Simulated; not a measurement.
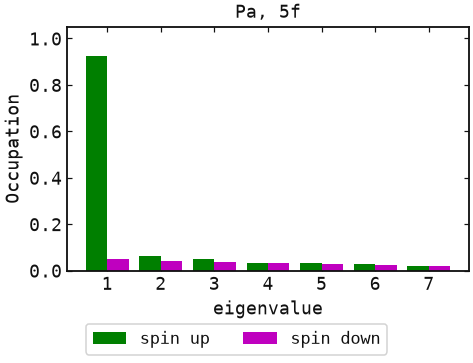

Eigenvalues of the local occupation matrix of the f shell (Löwdin-orthogonalised atomic projectors).

Calculation on PaGe2, space group Cmcm (No. 63), 6 atoms in the cell, ZrSi2 type; a = 8.51 Å, b = 8.51 Å, c = 4.05 Å, α = 90.00°, β = 90.00°, γ = 152.30°.

Level of theory: DFT PBE+U, scalar-relativistic, plane waves, PAW, Ueff = 3 eV on Pa f, spin-polarised, 4×4×4 k mesh.

What configuration do these occupations show?

Answer. Counting eigenvalues over 0.6 as filled, Pa has 1 filled f state (f¹), 1 up and 0 down; the eigenvalues sum to 1.4. The small eigenvalues come from mixing with neighbours' orbitals.

The structure was built from a prototype or by substitution, so it need not be a known phase. The k mesh is coarse for this system. Spin-orbit coupling is left out, which matters for Pa. Open shells can settle in several states, and this one need not be the lowest.

The PBE+U single point behind this (6 atoms in its input) took 42 s of wall time on 4 threads (processor not recorded). The program was a development build.
